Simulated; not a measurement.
Run report: SiHCl2F, geometry relaxation

- system: SiHCl2F
- method: RKS PBE0-D4/def2-SVP

The input holds or restrains some coordinates. It belongs to a series of runs on one base structure; here: pulled along the bonds that form and break, towards end A. Figures and captions count atoms from 1; the log counts them from 0 in places.

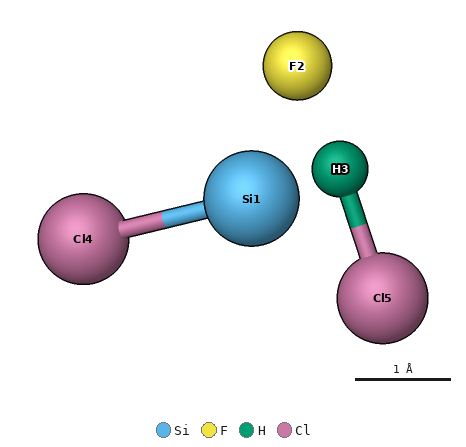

Figure 1. The structure as given in the input (ball-and-stick view, seen at a tilt; atoms are numbered from 1 in the order of the input).

## Input file
```yaml
crystal:
  periodic: [false, false, false]
  atoms:
    - { symbol: Si, position_ang: [0.8757, 0.1431, 0.7053] }
    - { symbol: F, position_ang: [0.5882, 0.0222, -1.2689] }
    - { symbol: H, position_ang: [-0.1953, -0.6333, -0.6319] }
    - { symbol: Cl, position_ang: [-0.2396, 1.819, 0.9002] }
    - { symbol: Cl, position_ang: [-1.0289, -1.351, 0.2953] }
basis:
  gaussian: { orbitals: def2-SVP }
hamiltonian:
  xc: pbe0
  dispersion: d4
relax:
  f_tol: 0.15
  max_steps: 25
  restrain:
    - { distance: [2, 1], at: 2.18, k: 30.0 }
    - { distance: [0, 1], at: 1.68, k: 30.0 }
    - { distance: [0, 2], at: 1.42, k: 30.0 }
```

Run on 1 thread of Arm Neoverse N1, 24 GiB of memory available, shared host.

Command:
```bash
dft run input.yaml --threads 1 --pin off --max-ram 2048MiB --backend cpu --events-out ev --progress --plain --runs-dir out
```

## The program's output
```
The last accepted step is kept in [file] (removed where the run ends without a failure and the disk answers)
Engine: dft, aarch64-unknown-linux-gnu
Functional definition: PBE0
  parameter a = 0.25
  parameter kappa = 0.804
  parameter beta = 0.06672455060314922
  exchange = (1 - a)*pbe_x(kappa = kappa, mu = beta*pi^2/3) + a*exact_x
  correlation = pbe_c(beta = beta)
716 factors; integrals over basis functions are off by at most 3.2e-4 eV
mean field evaluation 1: about -35629.0672 eV, gradient 2.9e1 eV
mean field evaluation 2: about -35626.1529 eV, gradient 5.2e1 eV
mean field evaluation 4: about -35630.5254 eV, gradient 1.4e0 eV
mean field evaluation 8: about -35630.5380 eV, gradient 1.9e-2 eV
mean field -35630.53798847 eV, -1309.3981198303 hartree, gradient 2.8e-5 eV, S^2 0.000000; 0 other end points of the search recorded, 0 dependent functions left out
the calculation of the forces begins
reference -35630.53800696 eV, -1309.3981205098 hartree; 29, 29 occupied and 44, 44 virtual orbitals, 716 factors
relax step   1: F+E_penalty+E_count = -35630.66347426 eV  Δ(F+E_penalty+E_count) = +0.000e0 eV  max|allowed force component| = 2.166e0 eV/Å  E_restraint = 19.00262527 eV  max|allowed force component, restraints' pulls added| = 2.316e1 eV/Å  Δτ_max = 0.0000 Å  (25 SCF iters, accepted)
  distance H 2 - F 1 = 1.2039 Å
  distance Si 0 - F 1 = 1.9987 Å
  distance Si 0 - H 2 = 1.8809 Å
these checks for a lower state are left out or cut short: starts, cluster_reference, orbital_swaps, neighbouring_geometries, increment
716 factors; integrals over basis functions are off by at most 3.4e-4 eV
mean field evaluation 16: about -35630.0946 eV, gradient 9.1e-1 eV
mean field -35630.10683745 eV, -1309.3822753224 hartree, gradient 1.3e-5 eV, S^2 0.000000; 0 other end points of the search recorded, 0 dependent functions left out
the calculation of the forces begins
reference -35630.10685633 eV, -1309.3822760161 hartree; 29, 29 occupied and 44, 44 virtual orbitals, 716 factors
relax step   2: F+E_penalty+E_count = -35630.23117101 eV  Δ(F+E_penalty+E_count) = +4.323e-1 eV  max|allowed force component| = 2.834e0 eV/Å  E_restraint = 8.19795695 eV  max|allowed force component, restraints' pulls added| = 1.318e1 eV/Å  Δτ_max = 0.1949 Å  (34 SCF iters, accepted)
  distance H 2 - F 1 = 1.5115 Å
  distance Si 0 - F 1 = 1.8622 Å
  distance Si 0 - H 2 = 1.6778 Å
these checks for a lower state are left out or cut short: starts, cluster_reference, orbital_swaps, neighbouring_geometries, increment
716 factors; integrals over basis functions are off by at most 3.9e-4 eV
mean field -35629.72278015 eV, -1309.3681614769 hartree, gradient 1.7e-5 eV, S^2 0.000000; 0 other end points of the search recorded, 0 dependent functions left out
the calculation of the forces begins
reference -35629.72279923 eV, -1309.3681621782 hartree; 29, 29 occupied and 44, 44 virtual orbitals, 716 factors
relax step   3: F+E_penalty+E_count = -35629.84574666 eV  Δ(F+E_penalty+E_count) = +3.854e-1 eV  max|allowed force component| = 3.936e0 eV/Å  E_restraint = 2.19297718 eV  max|allowed force component, restraints' pulls added| = 5.842e0 eV/Å  Δτ_max = 0.1950 Å  (34 SCF iters, accepted)
  distance H 2 - F 1 = 1.8761 Å
  distance Si 0 - F 1 = 1.7749 Å
  distance Si 0 - H 2 = 1.6317 Å
these checks for a lower state are left out or cut short: starts, cluster_reference, orbital_swaps, neighbouring_geometries, increment
716 factors; integrals over basis functions are off by at most 4.3e-4 eV
mean field evaluation 32: about -35630.0083 eV, gradient 5.8e-1 eV
mean field -35630.01871888 eV, -1309.3790370248 hartree, gradient 1.2e-5 eV, S^2 0.000000; 0 other end points of the search recorded, 0 dependent functions left out
the calculation of the forces begins
reference -35630.01873832 eV, -1309.3790377393 hartree; 29, 29 occupied and 44, 44 virtual orbitals, 716 factors
relax step   4: F+E_penalty+E_count = -35630.14020735 eV  Δ(F+E_penalty+E_count) = -2.945e-1 eV  max|allowed force component| = 3.075e0 eV/Å  E_restraint = 0.62434267 eV  max|allowed force component, restraints' pulls added| = 2.945e0 eV/Å  Δτ_max = 0.1971 Å  (34 SCF iters, accepted)
  distance H 2 - F 1 = 2.1402 Å
  distance Si 0 - F 1 = 1.7030 Å
  distance Si 0 - H 2 = 1.6188 Å
these checks for a lower state are left out or cut short: starts, cluster_reference, orbital_swaps, neighbouring_geometries, increment
716 factors; integrals over basis functions are off by at most 5.1e-4 eV
mean field -35630.19699704 eV, -1309.3855886263 hartree, gradient 9.1e-6 eV, S^2 0.000000; 0 other end points of the search recorded, 0 dependent functions left out
the calculation of the forces begins
reference -35630.19701648 eV, -1309.3855893408 hartree; 29, 29 occupied and 44, 44 virtual orbitals, 716 factors
relax step   5: F+E_penalty+E_count = -35630.31841308 eV  Δ(F+E_penalty+E_count) = -1.782e-1 eV  max|allowed force component| = 2.759e0 eV/Å  E_restraint = 0.43887560 eV  max|allowed force component, restraints' pulls added| = 2.127e0 eV/Å  Δτ_max = 0.1998 Å  (30 SCF iters, accepted)
  distance H 2 - F 1 = 2.1577 Å
  distance Si 0 - F 1 = 1.6846 Å
  distance Si 0 - H 2 = 1.5895 Å
these checks for a lower state are left out or cut short: starts, cluster_reference, orbital_swaps, neighbouring_geometries, increment
716 factors; integrals over basis functions are off by at most 6.5e-4 eV
mean field -35630.36662409 eV, -1309.3918223052 hartree, gradient 1.7e-5 eV, S^2 0.000000; 0 other end points of the search recorded, 0 dependent functions left out
the calculation of the forces begins
reference -35630.36664384 eV, -1309.3918230313 hartree; 29, 29 occupied and 44, 44 virtual orbitals, 716 factors
relax step   6: F+E_penalty+E_count = -35630.48679935 eV  Δ(F+E_penalty+E_count) = -1.684e-1 eV  max|allowed force component| = 2.497e0 eV/Å  E_restraint = 0.38849634 eV  max|allowed force component, restraints' pulls added| = 1.826e0 eV/Å  Δτ_max = 0.1955 Å  (29 SCF iters, accepted)
  distance H 2 - F 1 = 2.2244 Å
  distance Si 0 - F 1 = 1.6617 Å
  distance Si 0 - H 2 = 1.5736 Å
these checks for a lower state are left out or cut short: starts, cluster_reference, orbital_swaps, neighbouring_geometries, increment
716 factors; integrals over basis functions are off by at most 6.5e-4 eV
mean field -35630.35063861 eV, -1309.3912348499 hartree, gradient 1.2e-5 eV, S^2 0.000000; 0 other end points of the search recorded, 0 dependent functions left out
the calculation of the forces begins
reference -35630.35065841 eV, -1309.3912355774 hartree; 29, 29 occupied and 44, 44 virtual orbitals, 716 factors
relax step   7: F+E_penalty+E_count = -35630.46979270 eV  Δ(F+E_penalty+E_count) = +1.701e-2 eV  max|allowed force component| = 2.721e0 eV/Å  E_restraint = 0.25549724 eV  max|allowed force component, restraints' pulls added| = 8.664e-1 eV/Å  Δτ_max = 0.0824 Å  (30 SCF iters, accepted)
  distance H 2 - F 1 = 2.2175 Å
  distance Si 0 - F 1 = 1.6514 Å
  distance Si 0 - H 2 = 1.5417 Å
these checks for a lower state are left out or cut short: starts, cluster_reference, orbital_swaps, neighbouring_geometries, increment
717 factors; integrals over basis functions are off by at most 5.9e-4 eV
mean field evaluation 64: about -35630.3379 eV, gradient 2.9e-3 eV
mean field -35630.33786595 eV, -1309.3907654632 hartree, gradient 1.1e-5 eV, S^2 0.000000; 0 other end points of the search recorded, 0 dependent functions left out
the calculation of the forces begins
reference -35630.33788557 eV, -1309.3907661841 hartree; 29, 29 occupied and 44, 44 virtual orbitals, 717 factors
relax step   8: F+E_penalty+E_count = -35630.45616966 eV  Δ(F+E_penalty+E_count) = +1.362e-2 eV  max|allowed force component| = 2.931e0 eV/Å  E_restraint = 0.16341433 eV  max|allowed force component, restraints' pulls added| = 2.516e-1 eV/Å  Δτ_max = 0.1629 Å  (30 SCF iters, accepted)
  distance H 2 - F 1 = 2.2092 Å
  distance Si 0 - F 1 = 1.6445 Å
  distance Si 0 - H 2 = 1.5137 Å
these checks for a lower state are left out or cut short: starts, cluster_reference, orbital_swaps, neighbouring_geometries, increment
717 factors; integrals over basis functions are off by at most 5.8e-4 eV
mean field -35630.34330748 eV, -1309.3909654358 hartree, gradient 1.0e-5 eV, S^2 0.000000; 0 other end points of the search recorded, 0 dependent functions left out
the calculation of the forces begins
reference -35630.34332706 eV, -1309.3909661553 hartree; 29, 29 occupied and 44, 44 virtual orbitals, 717 factors
relax step   9: F+E_penalty+E_count = -35630.46110301 eV  Δ(F+E_penalty+E_count) = -4.933e-3 eV  max|allowed force component| = 2.915e0 eV/Å  E_restraint = 0.15794205 eV  max|allowed force component, restraints' pulls added| = 6.133e-2 eV/Å  Δτ_max = 0.0522 Å  (29 SCF iters, accepted)
  distance H 2 - F 1 = 2.2100 Å
  distance Si 0 - F 1 = 1.6414 Å
  distance Si 0 - H 2 = 1.5102 Å
```

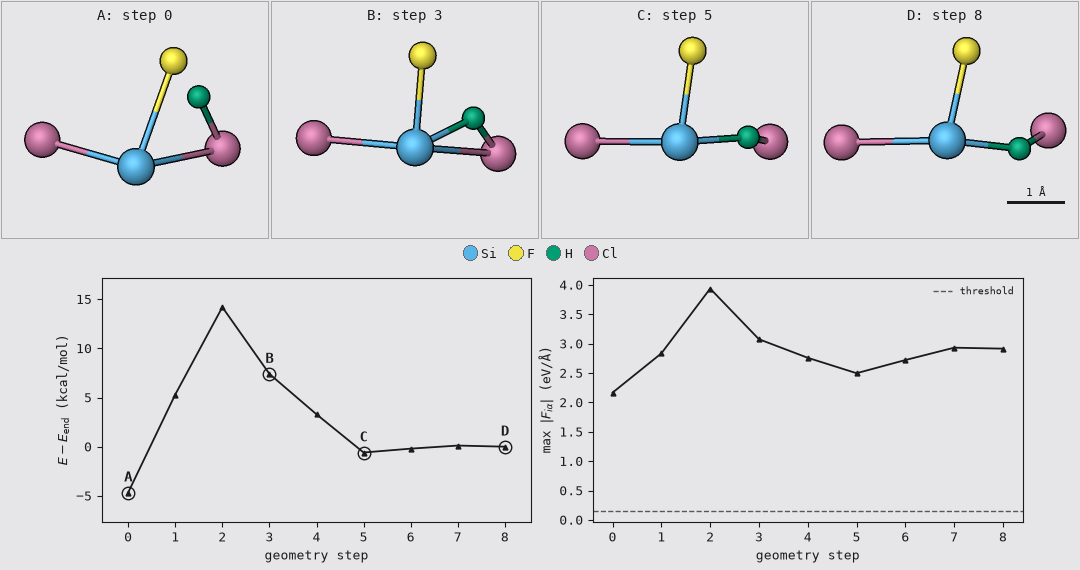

Figure 2. Frames of the restrained relaxation (ball-and-stick view, seen at a tilt) above the curves, on which the letters mark them (the first geometry is step 0 here and step 1 in the log).

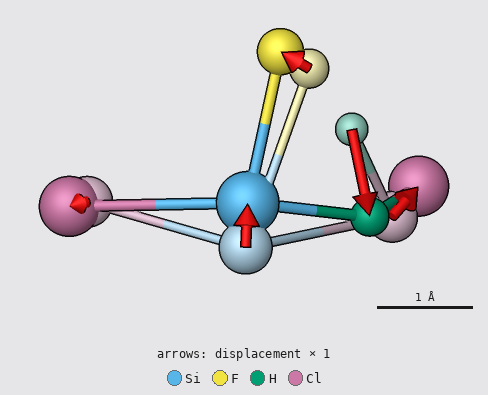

Figure 3. Start (faint) and end (solid) with the displacements as red arrows, at true length (ball-and-stick view, seen at a tilt). The two geometries are laid on each other by the best rigid fit. Over 8 geometry steps the energy rises by 4.67 kcal/mol. The largest force component goes from 2.2 to 2.9 eV/Å. The atom that moves furthest after the best rigid fit is H3 (0.94 Å). Largest moves by element: H 0.94 Å, Cl 0.50 Å, Si 0.47 Å, F 0.37 Å. Distances before and after: Si1–H3 1.881 → 1.510 Å, Si1–F2 1.999 → 1.641 Å, Si1–Cl5 2.455 → 2.765 Å, Si1–Cl4 2.023 → 2.061 Å. Among the angles that change: F2–Si1–Cl4 93.8° → 105.2°. (Atoms are counted from 1 in the order of the input.)

```
717 factors; integrals over basis functions are off by at most 5.8e-4 eV
mean field -35630.34330748 eV, -1309.3909654358 hartree, gradient 1.0e-5 eV, S^2 0.000000; 1 other end points of the search recorded, 0 dependent functions left out
the calculation of the forces begins
reference -35630.34332706 eV, -1309.3909661553 hartree; 29, 29 occupied and 44, 44 virtual orbitals, 717 factors
Total energy: -35630.46112259 eV, -1309.3952950612 hartree
Atom 0 at     0.745107     0.230062     0.285358 Å, force     1.305557     2.406909    -0.944142 eV/Å
Atom 1 at     0.721576     0.324706    -1.353100 Å, force     0.313056     0.509381     0.498809 eV/Å
Atom 2 at    -0.026974    -1.064643     0.193969 Å, force    -1.700986    -2.914749     0.468213 eV/Å
Atom 3 at    -0.058338     2.011945     0.940335 Å, force     0.029938    -0.035740    -0.023993 eV/Å
Atom 4 at    -1.381270    -1.502070    -0.066563 Å, force     0.052435     0.034199     0.001112 eV/Å
Dipole moment:     0.333846     0.047706     0.261703 e Å
```

## Trajectory as extended XYZ (Å, eV, eV/Å), 9 frames, from step=1 to step=9
```
5
Properties=species:S:1:pos:R:3:forces:R:3 step=1 energy=-35630.66347
Si    0.8757    0.1431    0.7053    0.8888  -0.4492  -0.5455
F     0.5882    0.0222   -1.2689    0.2300  -0.0159   1.7228
H    -0.1953   -0.6333   -0.6319   -0.4327  -0.2066  -2.1660
Cl   -0.2396    1.8190    0.9002   -0.5150   0.9557   0.1937
Cl   -1.0289   -1.3510    0.2953   -0.1711  -0.2839   0.7949
5
Properties=species:S:1:pos:R:3:forces:R:3 step=2 energy=-35630.23117
Si    0.8133    0.0908    0.5582    2.8341   1.4497   0.1649
F     0.7384    0.1420   -1.3018   -0.4887  -0.4577   2.2830
H    -0.2429   -0.6772   -0.4952   -1.5271  -1.1056  -2.3771
Cl   -0.2448    1.8276    0.9003   -0.3260   0.3886   0.0506
Cl   -1.0639   -1.3831    0.3385   -0.4923  -0.2750  -0.1214
5
Properties=species:S:1:pos:R:3:forces:R:3 step=3 energy=-35629.84575
Si    0.8090    0.0822    0.4342    3.9363   2.7279   0.0566
F     0.8878    0.2641   -1.3296   -0.6649  -0.4831   2.1461
H    -0.3406   -0.7655   -0.3547   -0.0550   0.0825  -3.8010
Cl   -0.2508    1.8294    0.8986   -0.1305  -0.0221  -0.0801
Cl   -1.1053   -1.4102    0.3514   -3.0860  -2.3052   1.6784
5
Properties=species:S:1:pos:R:3:forces:R:3 step=4 energy=-35630.14021
Si    0.8507    0.0841    0.3256    3.0750   3.0062  -0.1347
F     1.0037    0.4234   -1.3362   -0.3865  -0.4950   1.3113
H    -0.3518   -0.8311   -0.2549   -1.2565  -1.3156  -1.5223
Cl   -0.2507    1.8030    0.8602    0.1542  -0.2559   0.0234
Cl   -1.2518   -1.4794    0.4052   -1.5861  -0.9397   0.3222
5
Properties=species:S:1:pos:R:3:forces:R:3 step=5 energy=-35630.31841
Si    0.9057    0.1350    0.3042    2.0716   2.7593  -0.6642
F     0.9331    0.4275   -1.3546    0.0824  -0.3101   1.1609
H    -0.2305   -0.8964   -0.1102   -1.4491  -1.9936  -0.6947
Cl   -0.2476    1.7828    0.8594    0.2027   0.0010   0.1856
Cl   -1.3606   -1.4488    0.3012   -0.9077  -0.4566   0.0123
5
Properties=species:S:1:pos:R:3:forces:R:3 step=6 energy=-35630.48680
Si    0.8842    0.1957    0.2689    1.3145   2.1163  -0.9962
F     0.8936    0.4165   -1.3780    0.2204   0.0834   0.8882
H    -0.1161   -0.9924    0.0160   -2.0044  -2.4967   0.1850
Cl   -0.2178    1.8218    0.8948    0.1182   0.1961   0.1555
Cl   -1.4438   -1.4416    0.1983    0.3513   0.1009  -0.2325
5
Properties=species:S:1:pos:R:3:forces:R:3 step=7 energy=-35630.46979
Si    0.8360    0.2061    0.2646    1.4096   2.3635  -0.7981
F     0.8600    0.3855   -1.3769    0.1889   0.2687   0.6954
H    -0.0895   -1.0100    0.0613   -1.8990  -2.7210   0.2653
Cl   -0.1750    1.8869    0.9215    0.1482   0.0111   0.0103
Cl   -1.4315   -1.4686    0.1294    0.1523   0.0777  -0.1729
5
Properties=species:S:1:pos:R:3:forces:R:3 step=8 energy=-35630.45617
Si    0.7773    0.2284    0.2820    1.3227   2.1908  -1.0718
F     0.7482    0.3408   -1.3583    0.3298   0.4400   0.5650
H    -0.0359   -1.0437    0.1743   -1.8813  -2.9310   0.4226
Cl   -0.0866    1.9691    0.9309   -0.0228   0.1830   0.0853
Cl   -1.4030   -1.4946   -0.0288    0.2516   0.1172  -0.0012
5
Properties=species:S:1:pos:R:3:forces:R:3 step=9 energy=-35630.46110
Si    0.7451    0.2301    0.2854    1.3056   2.4069  -0.9441
F     0.7216    0.3247   -1.3531    0.3131   0.5094   0.4988
H    -0.0270   -1.0646    0.1940   -1.7010  -2.9147   0.4682
Cl   -0.0583    2.0119    0.9403    0.0299  -0.0357  -0.0240
Cl   -1.3813   -1.5021   -0.0666    0.0524   0.0342   0.0011
```

## Key numbers

```csv
quantity,value
outcome,converged under the restraints of the input
total energy,−35630.4611 eV
mean-field energy,−35630.3433 eV
"largest force (length of the vector) at the end, held atoms and coordinates included",3.407 eV/Å
wall time,43 s
peak memory,0.14 GiB
```
